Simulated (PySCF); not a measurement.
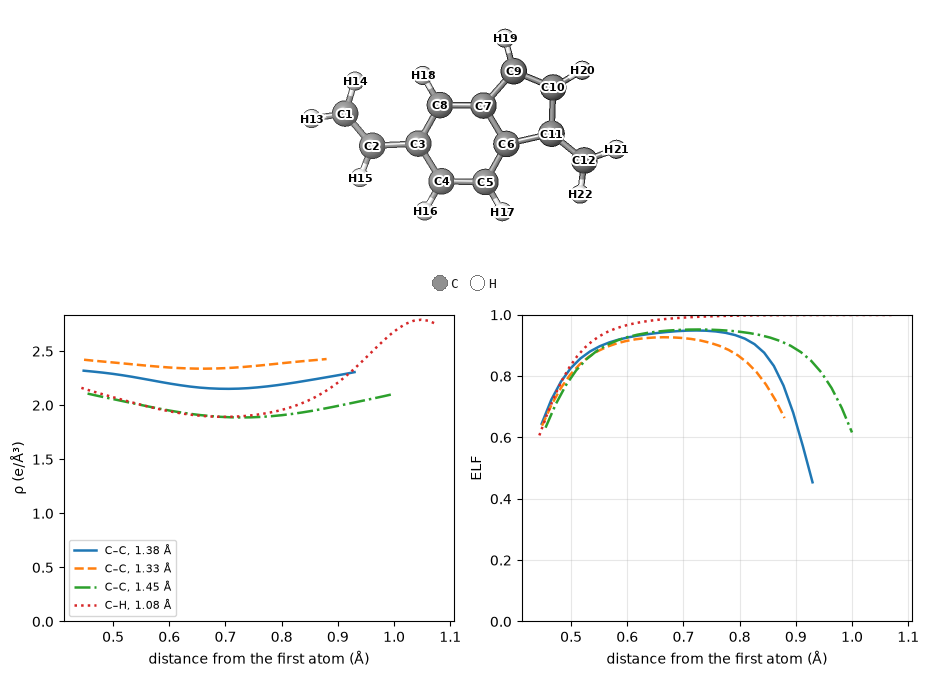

The picture shows: C$_{12}$H$_{10}$ (SMILES C=Cc1ccc2c(c1)C=CC2=C). Electron density and ELF along straight lines between neighbouring atoms. The curves leave out the atomic cores. The structure is drawn too.

Geometry: GFN2-xTB.

Method: PBE0/6-31G*, SCF density, gas phase, non-relativistic (PySCF).

```yaml
atoms:
  - { symbol: C, position_ang: [3.9376, 0.6985, 0.1751] }
  - { symbol: C, position_ang: [3.1122, -0.0400, -0.5580] }
  - { symbol: C, position_ang: [1.6612, -0.1085, -0.4422] }
  - { symbol: C, position_ang: [0.9603, -0.9327, -1.3266] }
  - { symbol: C, position_ang: [-0.4209, -1.0533, -1.2831] }
  - { symbol: C, position_ang: [-1.1158, -0.3351, -0.3330] }
  - { symbol: C, position_ang: [-0.4237, 0.5008, 0.5691] }
  - { symbol: C, position_ang: [0.9477, 0.6181, 0.5200] }
  - { symbol: C, position_ang: [-1.4069, 1.1196, 1.4441] }
  - { symbol: C, position_ang: [-2.6343, 0.6919, 1.1024] }
  - { symbol: C, position_ang: [-2.5443, -0.2381, -0.0218] }
  - { symbol: C, position_ang: [-3.5578, -0.8606, -0.6274] }
  - { symbol: H, position_ang: [5.0012, 0.6786, 0.0095] }
  - { symbol: H, position_ang: [3.5985, 1.3496, 0.9624] }
  - { symbol: H, position_ang: [3.5297, -0.6693, -1.3352] }
  - { symbol: H, position_ang: [1.5146, -1.4920, -2.0675] }
  - { symbol: H, position_ang: [-0.9322, -1.6991, -1.9820] }
  - { symbol: H, position_ang: [1.4635, 1.2611, 1.2162] }
  - { symbol: H, position_ang: [-1.1586, 1.8076, 2.2328] }
  - { symbol: H, position_ang: [-3.5667, 0.9680, 1.5610] }
  - { symbol: H, position_ang: [-4.5777, -0.7131, -0.3134] }
  - { symbol: H, position_ang: [-3.3981, -1.5326, -1.4533] }
```

Question: What kind of bonding do the profiles show?

Answer: C–C (1.38 Å): ρ at the midpoint is about 2.2 e/Å³; the ELF peaks at about 0.95 between the atoms; localised, covalent bonding.
C–C (1.33 Å): ρ is about 2.3 e/Å³ halfway; the ELF peaks at about 0.95 between the atoms; a short, multiple covalent bond.
C–C (1.45 Å): the density is about 1.9 e/Å³ at the midpoint; the ELF peaks at about 0.95 between the atoms: a covalent bond.
C–H (1.08 Å): ρ is about 2 e/Å³ halfway; the ELF climbs to about 1 towards the hydrogen, as it does in any bond to H (a covalent bond by its length).

Run time: the PBE0/6-31G* NMR shielding run behind this (22 atoms in its input) took 2.7 min on one thread of Intel Xeon at 2.5 GHz, with a peak memory of 0.82 GiB. The host was shared with other jobs, which can slow a run.
